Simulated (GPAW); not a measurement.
## Parallel or opposed? Fe layers across Ta(001)

Two Fe films of 2 layers are parted by n layers of Ta. Aim: the sign and size of their coupling as n grows.

Main program and level: GPAW 26.7.0; PBE; plane waves with GPAW's PAW setups, scalar-relativistic.

### 1. Set-up

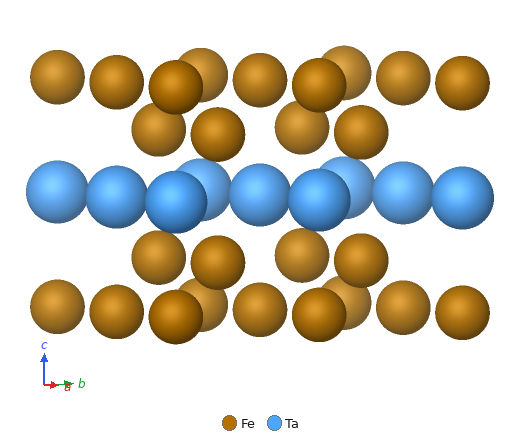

Start, viewed from the side, with the c axis up; iron orange, tantalum blue. 2×2×1 cells are drawn. Some periodic images of atoms are drawn too.

The cell holds 5 atoms: 4 Fe and 1 Ta. Its edges and angles: a = 3.303 Å, b = 3.303 Å, c = 16.895 Å, α = 90.0°, β = 90.0°, γ = 90.0°. Model film: ideal sites on the in-plane mesh of the substrate or spacer, layer spacings from atomic volumes, unrelaxed, 12 Å of vacuum. Vacuum lies along c.

This is the thinnest of the films shown.

### 2. The first case, n = 1

This run shows input and output; the others differ in the layers and in the signs of the starting moments.

order1.py reads:

```python
import json
import numpy as np
from ase import Atoms
from ase.parallel import paropen, parprint
from gpaw import GPAW

atoms = Atoms(['Fe', 'Fe', 'Ta', 'Fe', 'Fe'],
    cell=[[3.303, 0.0, 0.0],
         [0.0, 3.303, 0.0],
         [0.0, 0.0, 16.894678]],
    scaled_positions=[[0.0, 0.0, 0.355141],
         [0.5, 0.5, 0.419161],
         [0.0, 0.0, 0.5],
         [0.5, 0.5, 0.580839],
         [0.0, 0.0, 0.644859]],
    pbc=True,
    magmoms=[2.6, 2.6, 0.0, 2.6, 2.6])
atoms.calc = GPAW(mode={'name': 'pw', 'ecut': 450},
    xc='PBE',
    kpts={'size': (20, 20, 1), 'gamma': True},
    occupations={'name': 'fermi-dirac', 'width': 0.05},
    convergence={'density': 1e-05, 'energy': 1e-05},
    maxiter=200,
    mixer={'name': 'pulay', 'beta': 0.03, 'nmaxold': 8, 'weight': 100},
    symmetry={'tolerance': 1e-4},
    txt='order1.txt')
e = atoms.get_potential_energy(force_consistent=True)
res = {'free_energy': e, 'energy_sigma0': atoms.get_potential_energy(), 'fermi_energy': atoms.calc.get_fermi_level()}
res['moments'] = atoms.get_magnetic_moments().tolist()
res['total'] = atoms.get_magnetic_moment()
parprint('site moments (muB):', np.round(res['moments'], 3))
parprint(f"total moment: {res['total']:.3f} muB")
parprint(f'free energy: {e:.6f} eV')
atoms.calc.write('order1.gpw')
with paropen('results.json', 'w') as f:
    json.dump(res, f)
```

On the command line:

```
$ OMP_NUM_THREADS=1 mpirun -n 4 gpaw python order1.py > order1.log
```

Numbers of over 12 decimals in the logs are rounded to 6 here.

The program printed:

```text
site moments (muB): [ 2.713  2.176 -0.516  2.176  2.713]
total moment: 9.383 muB
free energy: -42.296508 eV

--- order1.txt ---
Input parameters:
  mode=PW(ecut=450),
  convergence={'density': 1e-05, 'energy': 1e-05},
  kpts=MonkhorstPack(size=(20, 20, 1), gamma=True),
  maxiter=200,
  mixer=Pulay(name='pulay', nmaxold=8, beta=0.03, weight=100, sigma=0.015, g_ss=None),
  occupations=Occupations(name='fermi-dirac', width=0.05),
  symmetry=Symmetry(tolerance=0.0001),
  xc=XC(name='PBE')

Diagonalizing LCAO Hamiltonian
Converting LCAO to pw mode
   .-------.
  /|       |
 * |       |
 | |       |
 | |       |
 | |       |
 | |       |
 | |       |
[...]
Fe|       |
 | |  Fe   |
[...]
Ta|  Fe   |
[...]
Fe|       |
 | |       |
 | |       |
 | |       |
 | |       |
 | .-------.
 |/       /
 *-------*

Atoms  # Å, Bohr magnetons
|   | symbol |        x |        y |         z |    initial magnetic moments |
|---|--------|----------|----------|-----------|-----------------------------|
| 0 |     Fe | 0.000000 | 0.000000 |  5.999993 | ( 0.0000,  0.0000,  2.6000) |
| 1 |     Fe | 1.651500 | 1.651500 |  7.081590 | ( 0.0000,  0.0000,  2.6000) |
| 2 |     Ta | 0.000000 | 0.000000 |  8.447339 | ( 0.0000,  0.0000,  0.0000) |
| 3 |     Fe | 1.651500 | 1.651500 |  9.813088 | ( 0.0000,  0.0000,  2.6000) |
| 4 |     Fe | 0.000000 | 0.000000 | 10.894685 | ( 0.0000,  0.0000,  2.6000) |

Number of symmetries: 16

BZ-sampling:
  Number of BZ points: 400
  Number of IBZ points: 66

  Monkhorst-Pack size: [20, 20, 1]
  Monkhorst-Pack shift: [0.025, 0.025, 0.0]

Plane wave coefficients: 4028
Cutoff: 450.000000 eV

Spin-components: 2 (collinear spins)
Bands:           38
Projectors:      30
Spin-degeneracy: 1
Datatype:        complex128

Parallelization:
  kpt:    4
  domain: 1
  band:   1

Density:
  Valence electrons: 45.0
  Components: 2
  Grid points: [18 18 84]
  Charge: 0.0  # |e|

Potential:
  Grid points: [18 18 84]

[... setups left out ...]
Reference energy: -562650.259801  # eV

convergence criteria:
- Maximum integral of absolute [dens]ity change: 1e-05 electrons / valence electron
- Maximum [total energy] change in last 3 cyles: 1e-05 eV / valence electron
- Maximum integral of absolute [eigenst]ate change: 4e-08 eV^2 / valence electron
maximum number of iterations: 200

SCF iterations
|iter     |      energy | eigst |  dens |  magmom |
|---------|-------------|-------|-------|---------|
|iter:   1|       0s |  -44.110857 | +0.27 |       | +10.4184|
|iter:   2|       7s |  -43.612743 | -1.46 | -0.82 | +10.3869|
|iter:   3|      13s |  -43.234560 | -2.19 | -0.91 | +10.3509|
|iter:   4|      19s |  -42.104526 | -0.83 | -0.95 | +10.1039|
|iter:   5|      26s |  -42.145516 | -1.79 | -1.15 | +10.1174|
|iter:   6|      32s |  -42.263465 | -1.11 | -1.13 |  +9.7658|
|iter:   7|      39s |  -42.560756 | -1.76 | -1.33 |  +9.6705|
|iter:   8|      45s |  -42.239025 | -1.90 | -1.23 |  +9.7041|
|iter:   9|      51s |  -42.181517 | -2.52 | -1.38 |  +9.7276|
|iter:  10|      58s |  -42.220339 | -2.45 | -1.42 |  +9.5808|
[... 21 iterations left out ...]
|iter:  32|     187s |  -42.278815c| -8.68c| -4.26 |  +9.3821|
|iter:  33|     190s |  -42.278815c| -8.67c| -4.25 |  +9.3821|
|iter:  34|     196s |  -42.278816c| -7.63c| -4.26 |  +9.3827|
|iter:  35|     199s |  -42.278816c| -8.06c| -4.54 |  +9.3828|
|iter:  36|     202s |  -42.278816c| -8.63c| -4.65 |  +9.3829|
|iter:  37|     205s |  -42.278816c| -8.80c| -4.69 |  +9.3830|
|iter:  38|     208s |  -42.278816c| -8.61c| -4.76 |  +9.3831|
|iter:  39|     211s |  -42.278816c| -8.71c| -4.87 |  +9.3831|
|iter:  40|     214s |  -42.278816c| -8.88c| -4.91 |  +9.3831|
|iter:  41|     218s |  -42.278816c| -9.33c| -5.01c|  +9.3832|

Converged in 41 steps
Energy contributions relative to reference atoms: (reference = -562650.259801)

Energy contributions:
  Kinetic:          37.397311
  Coulomb:         -33.954369
  Zero:              0.244424
  External:          0.000000
  Xc:              -45.948490
  Entropy:          -0.035383
  Spinorbit:         0.000000
  ----------------------------
  Free energy:     -42.296508
  Extrapolated:    -42.278816

dipole moment: (-27.895880, -27.895880, -0.000344)  # |e|*Ang

Total magnetic moment: (0.000000, 0.000000, 9.383161)

Local magnetic moments
|        x |        y |         z |
|----------|----------|-----------|
| 0.000000 | 0.000000 |  2.712548 |  # Fe   0
| 0.000000 | 0.000000 |  2.176057 |  # Fe   1
| 0.000000 | 0.000000 | -0.516400 |  # Ta   2
| 0.000000 | 0.000000 |  2.176057 |  # Fe   3
| 0.000000 | 0.000000 |  2.712548 |  # Fe   4

Fermi level: 1.282
Eigenvalues  # (at kpt = [-0.000, -0.000, 0.000])
| band index |      eig [eV] | occ [0-1] |      eig [eV] | occ [0-1] |
|------------|---------------|-----------|---------------|-----------|
|          0 |       -66.185 |     1.000 |       -66.405 |     1.000 |
|        ... |               |           |               |           |
|         14 |        -1.202 |     1.000 |         0.742 |     1.000 |
|         15 |        -1.009 |     1.000 |         1.152 |     0.932 |
|         16 |        -1.009 |     1.000 |         1.152 |     0.932 |
|         17 |        -0.813 |     1.000 |         1.307 |     0.381 |
[...]
|         27 |         1.909 |     0.000 |         3.279 |     0.000 |
|         28 |         2.473 |     0.000 |         3.501 |     0.000 |
|         29 |         2.688 |     0.000 |         3.958 |     0.000 |
|        ... |               |           |               |           |
|         37 |         8.183 |     0.000 |         8.548 |     0.000 |

No gap
No difference between direct/indirect transitions
```

The job ended after 3.8 min (4 MPI ranks of Intel Xeon at 2.60GHz (Ice Lake), shared host; peak memory 1.2 GiB; 15 min of CPU time).

Spin moment in the augmentation sphere by atom:

```csv
atom,spin moment in the augmentation sphere (μB)
Fe1,2.71
Fe2,2.18
Ta3,-0.52
Fe4,2.18
Fe5,2.71
```

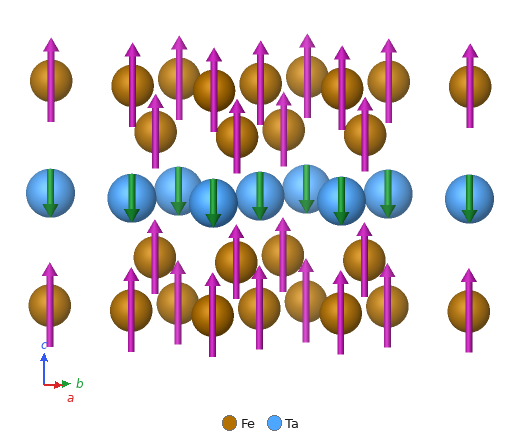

Spin moment in the augmentation sphere as arrows, the longest 2.71 μB. Up and down stand for the sign. Arrows give size and sign along the axis of quantisation, drawn up and down the page. Each arrow also spans its atom, so small moments look longer than they are. The two directions have two colours. 2×2×1 cells are drawn. Some periodic images of atoms are drawn too.

### 3. The series

Both alignments use one cell and one 20×20×1 mesh; energies are free energies at a smearing of 0.05 eV. With an energy per area of −J m1·m2 for the films' unit vectors, J = (E_opposed − E_parallel) / 2A; A = 10.910 Å², and 1 meV/Å² is 16.022 mJ/m².

```csv
n,parallel (eV),opposed (eV),opposed less parallel (meV),J (mJ/m²),"Fe moment at the interface, parallel (μB)","largest Ta moment, parallel (μB)"
1,-42.2965,-42.0952,+201.27,+147.79,2.18,-0.52
2,-52.1229,-52.0645,+58.43,+42.90,2.09,-0.31
3,-61.9046,-61.9600,-55.40,-40.68,2.12,-0.27
4,-71.8708,-71.8798,-9.02,-6.62,2.13,-0.28
5,-81.7413,-81.7404,+0.89,+0.65,2.13,-0.29
```

```
n = 3: J = -55.40 meV / (2 × 10.910 Å²) × 16.022 = -40.68 mJ/m²
```

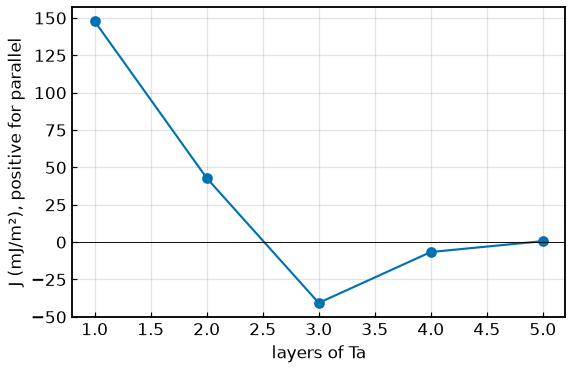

Coupling of the Fe films against the thickness of the Ta spacer.

### 4. Summary of results

```yaml
strongest_coupling: +147.79 mJ/m² at n = 1
opposed_alignment_lower_by_over_1_mev_at: n = 3, 4
changes_of_sign_among_values_over_1_mev: 1
```

The films prefer opposed alignment at n = 3 and 4; the coupling is strongest at n = 1 and changes sign 1 time over the thicknesses shown. Differences under about 1 meV are not resolved: mesh and smearing were not tested, and they matter more as the spacer grows. Ideal, flat, unrelaxed interfaces usually couple far more strongly than grown samples. Spin–orbit coupling and non-collinear alignments are left out.

[Logs and program files are shortened in this print: banners, set-up blocks, solver, clock and traceback lines can be left out without a mark of their own.]

[Logs are printed without paths, hosts, clocks, repeated set-up lines and the standing remarks that a program may print on its own settings, such as how far it seeks lower states.]

[Hosts, paths, dates, database ids (printed as entryN), source tags and the programs' standing remarks are cut or masked in the printed files.]

[Where a cell is said to come from a database of computed structures, the database is the Materials Project.]
